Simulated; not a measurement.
Single-point calculation, with input and output: MgGeP$_{2}$

The run: single-point calculation of MgGeP$_{2}$ (P3m1, 4 atoms in the cell). Method and program: DFT, PBE, plane waves, PAW, no spin polarisation.

The structure was built on a prototype by a generator; it need not be a known phase. The geometry comes from this level: r2SCAN. Figures and captions count atoms from 1; the log counts them from 0 in places.

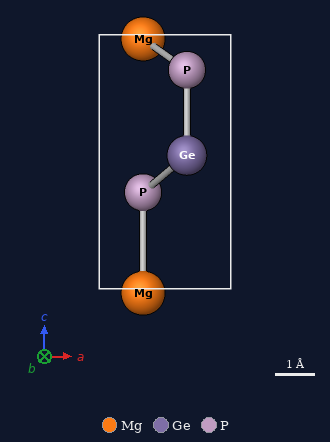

*The input geometry (ball-and-stick view of the cell of the calculation, along the b axis). An atom can appear more than once, as a periodic image.*

Input
```yaml
crystal:
  lattice:
    - [3.9646071174, 0.0, 0.0]
    - [-1.9823035587, 3.4334504797, 0.0]
    - [0.0, 0.0, 6.6361806988]
  atoms:
    - { symbol: Mg, position: [0.3333333333, 0.6666666667, -0.0166401805] }
    - { symbol: Ge, position: [0.6666666667, 0.3333333333, 0.5253594241] }
    - { symbol: P, position: [0.3333333333, 0.6666666667, 0.3799920369] }
    - { symbol: P, position: [0.6666666667, 0.3333333333, 0.8612887196] }
kpoints:
  mp_grid: { grid: [6, 6, 4] }
hamiltonian:
  xc: pbe
scf:
  occupations: { method: fermi_dirac, width: 0.02 }
  n_extra_bands: 5
output:
  forces: true
  stress: true
  eigenvalues: true
```

Hardware: 4 threads of Arm Neoverse V1, 112 GiB of memory available, shared host.

Command:
```bash
dft run input.yaml --threads 4 --pin off --max-ram 3686MiB --backend cpu --events-out ev --progress --plain --runs-dir out
```

The program's output
```
scf.n_extra_bands = 5 over 17 filled bands (N_el = 34.0): the run solves 22 bands
Engine: dft, aarch64-unknown-linux-gnu
Pseudopotentials: kind: paw
Pseudopotential: Mg, paw, valence charge 10, recommended cutoff 420 eV (normal), Mg.paw
Pseudopotential: Ge, paw, valence charge 14, recommended cutoff 420 eV (normal), Ge.paw
Pseudopotential: P, paw, valence charge 5, recommended cutoff 420 eV (normal), P.paw
Functional definition: PBE
  parameter kappa = 0.804
  parameter beta = 0.06672455060314922
  exchange = pbe_x(kappa = kappa, mu = beta*pi^2/3)
  correlation = pbe_c(beta = beta)
Crystal: 4 atoms, lattice volume = 90.334 Å³
Basis set: ecut = 420 eV, 1763 PW (Γ), exchange–correlation on 54×54×90 points (8 copies of the dense FFT grid, shifted against one another)
Bands: 22, of which v1, the nominal top of the filled ones, is band 17 counted from 1 (16 counted from 0)
Symmetry: 6 space group operations
Space group: P3m1 (ITA 156), of the structure as read, at distance tolerance 4.5e-5 Å
k-points: 24 of 144 (time reversal used)
Non-local potential: Mg, projectors of the file, l = 0: 3, l = 1: 2, l = 2: 1
Non-local potential: Ge, projectors of the file, l = 0: 2, l = 1: 2, l = 2: 3, l = 3: 1
Non-local potential: P, projectors of the file, l = 0: 2, l = 1: 2, l = 2: 2
PAW form: soft (Blöchl's): semilocal exchange-correlation on the pseudo side does not see the compensation charge
PAW one-centre angular grid: Mg, 110 points (default); XC on 64 Gauss nodes
PAW one-centre angular grid: Ge, 590 points (default); XC on 64 Gauss nodes
PAW one-centre angular grid: P, 110 points (default); XC on 64 Gauss nodes
Initial density: superposition of atomic densities (neutral atoms: chi_scale 0, normalization atom), corrected by the library's trained network
Initial wavefunctions: pseudopotential atomic-orbital guess
Functional: x = pbe(κ = 0.804, μ = 0.2195149727645171), c = pbe(β = 0.06672455060314922)
SCF iter   1: F=—  HF=-7730.894030 eV  |F-HF|=—  |Δ(HF+E_count)|=         —  Δρ=3.28e-3  dr2=4.97e-2  ethr=1.77e-3  ⟨swp⟩=6.8  Hψ=2785  notcnv=0
preconditioner: auto → LDOS  [metal: Δε(μ)=0.038 eV  Ē_g=8.511 eV  σ=0.020 eV  W_gap=0.44  n_scr=22 (ndim 8)  ℏωp=15.6 eV  f_vac=0.018  D(μ)=0.91/eV (n_scr^D=2)  β→1.0]
SCF iter   2: F=—  HF=-7730.885207 eV  |F-HF|=—  |Δ(HF+E_count)|=   8.82e-3  Δρ=2.04e-3  dr2=1.68e-2  ethr=1.46e-4  ⟨swp⟩=3.0  Hψ=1004  notcnv=0  defer=18
SCF iter   3: F=—  HF=-7730.882815 eV  |F-HF|=—  |Δ(HF+E_count)|=   2.39e-3  Δρ=1.23e-3  dr2=6.82e-3  ethr=4.94e-5  ⟨swp⟩=3.5  Hψ=971  notcnv=0  defer=18
SCF iter   4: F=—  HF=-7730.881416 eV  |F-HF|=—  |Δ(HF+E_count)|=   1.40e-3  Δρ=3.75e-4  dr2=5.84e-4  ethr=2.01e-5  ⟨swp⟩=2.0  Hψ=717  notcnv=0  defer=18
SCF iter   5: F=—  HF=-7730.881268 eV  |F-HF|=—  |Δ(HF+E_count)|=   1.49e-4  Δρ=8.40e-5  dr2=3.05e-5  ethr=1.72e-6  ⟨swp⟩=2.0  Hψ=739  notcnv=0  defer=18
SCF iter   6: F=—  HF=-7730.881260 eV  |F-HF|=—  |Δ(HF+E_count)|=   7.50e-6  Δρ=1.71e-5  dr2=5.45e-7  ethr=8.96e-8  ⟨swp⟩=2.2  Hψ=755  notcnv=0  defer=18
SCF iter   7: F=-7730.881260 eV  HF=-7730.881260 eV  |F-HF|=2.55e-11  |Δ(HF+E_count)|=   3.53e-8  Δρ=6.70e-6  dr2=2.30e-8  ethr=2.94e-10  ⟨swp⟩=10.9  Hψ=2853  notcnv=0
SCF 1 converged in 7 iterations: F = -7730.881260 eV  dr2 = 2.30e-8
  greatest PAW one-centre occupation: 1.000 electrons in one spin orbital (limit 2), on the Mg atom at site 0 (counted from 0), in its partial waves of l = 0
```

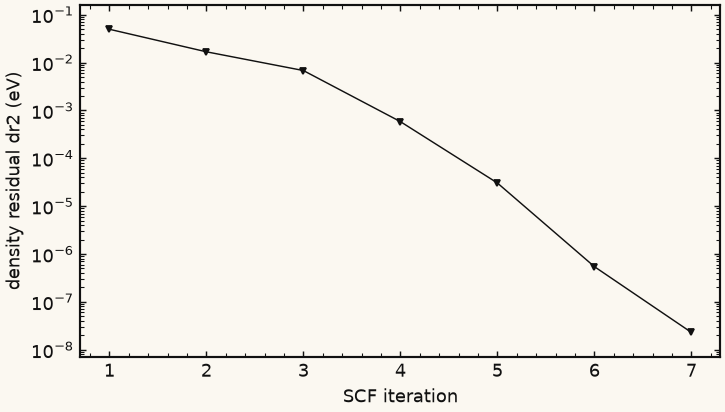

*Convergence of the self-consistent field: density residual dr2 against the SCF iteration.*

The residual falls at every step.

```
SCF converged after 7 iterations
Free energy (F): -7730.881260 eV
Harris-Foulkes:  -7730.881260 eV  (|F-HF|=2.55e-11)
Internal energy: -7730.880029 eV  (E = F + TS)
E sigma→0 (E₀):  -7730.880645 eV
Entropy (-TS):   -0.001231 eV (-0.308 meV/atom)
Fermi energy:    5.895360 eV
--- Per-component energies (eV) ---
  E_band       = -532.919313
  E_kinetic    = 326.189742
  E_local      = -4636.979051  (includes V_loc(G=0)·N_el)
  E_nonlocal   = 582.609775
  E_hartree    = 1886.608936
  E_xc         = -226.806217
  E_vxc        = -222.482894  (∫ρ·V_xc dr)
  E_paw        = -3450.963839  (= ΣΔE_a)
  E_vpaw       = -355.473694  (= ΣTr[D̂ρ^β])
  E_aug_tail   = 0.000294  (compensation charges beyond the density's cutoff)
  E_ewald      = -2211.539668
  E_smearing   = -0.001231  (= −TS)
  E_closure    = 0.000000  (closes the sum)
  Σ components = -7730.881260   (vs F -7730.881260, Δ=0.00e0)
--- Forces (eV/Å), atoms counted from 1 ---
  atom   1  Mg    -0.00000000    -0.00000000     0.03433010
  atom   2  Ge     0.00000000     0.00000000    -0.15540234
  atom   3  P     -0.00000000    -0.00000000    -0.10189866
  atom   4  P     -0.00000000    -0.00000000     0.22288606
  max |Σ_I F_I| component: 8.48e-5 eV/Å
--- Stress (GPa, compression-positive) ---
        1.508869       0.000000       0.000000
        0.000000       1.508869       0.000000
        0.000000       0.000000       1.894540
  P = ⅓ Tr σ = 1.6374 GPa (16.374 kbar)
--- Band table (eV; the first three rows and the last of 24) ---
  k-point 0: bands = ["-68.8634", "-35.6323", "-35.6108", "-35.6108", "-19.3228", "-19.3228", "-19.2919", "-19.2670", "-19.2670", "-6.9767", "-4.1141", "-0.6815", "3.8180", "3.8180", "4.8285", "5.0851", "5.9522", "5.9522", "8.4533", "8.4533", "9.0092", "10.3782"]
  k-point 1: bands = ["-68.8634", "-35.6323", "-35.6108", "-35.6108", "-19.3228", "-19.3228", "-19.2919", "-19.2670", "-19.2670", "-6.9350", "-4.3177", "-0.1683", "3.6835", "3.8415", "3.8415", "5.5588", "5.8919", "5.8919", "8.4618", "8.4618", "9.7200", "10.2122"]
  k-point 2: bands = ["-68.8634", "-35.6323", "-35.6108", "-35.6108", "-19.3228", "-19.3228", "-19.2919", "-19.2670", "-19.2670", "-6.8900", "-4.5011", "0.5043", "2.7559", "3.8661", "3.8661", "5.6984", "5.8313", "5.8313", "8.4723", "8.4723", "9.7547", "11.2396"]
  k-point 23: bands = ["-68.8633", "-35.6320", "-35.6126", "-35.6122", "-19.3223", "-19.3175", "-19.2871", "-19.2695", "-19.2690", "-4.5365", "-4.4781", "-2.0213", "1.0558", "1.9920", "3.2360", "3.4457", "4.6994", "7.3479", "9.0184", "9.4028", "10.5482", "10.5606"]
```

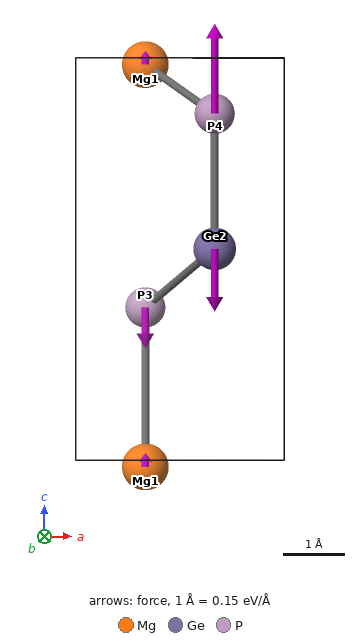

*Forces on the atoms as pink arrows (ball-and-stick view of the cell of the calculation, along the b axis; atoms are numbered from 1 in the order of the input).*

The largest act on P4 (0.22 eV/Å); Ge2 (0.16 eV/Å); P3 (0.10 eV/Å). The geometry is not a stationary point of this energy.

Key numbers

| quantity | value |
| --- | --- |
| outcome | converged |
| space group (tolerance 0.01 Å) | P3m1 (156) |
| electrons treated | 34 |
| free energy | −7730.8813 eV |
| Fermi energy | 5.895 eV |
| band gap | none (metallic) |
| pressure | 1.64 GPa |
| largest force (length of the vector) | 0.223 eV/Å |
| wall time | 1.4 s (CPU time 5.1 s) |
| peak memory | 0.35 GiB |
